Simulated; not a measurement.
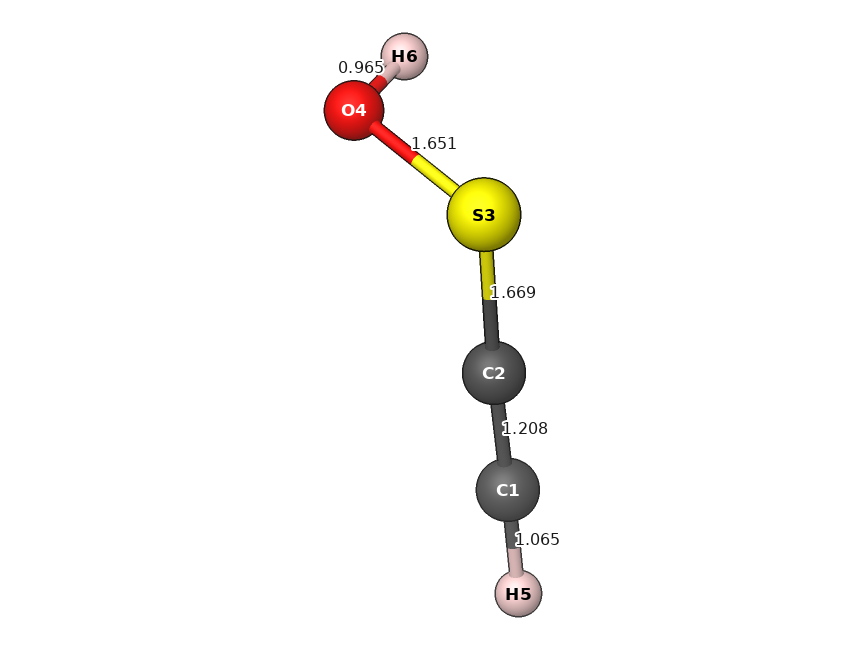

The numbers beside the sticks are distances in Å. Sticks don't show bond order. The geometry was computed by an optimisation with PBE0-D4/def2-TZVP. No frequency run is at hand to confirm it as a minimum.

Q: Assign a bond order to each marked bond.

A: C1–C2 triple; C1–H5 single; C2–S3 single; S3–O4 single; O4–H6 single.

Q: Write the SMILES.

A: C#CSO

Time and hardware: the PBE0-D4/def2-TZVP relaxation behind this (6 atoms in its input) took 13 s (wall time) on 2 threads of AMD EPYC 7R13. The host was shared with other jobs. The program was a development build.
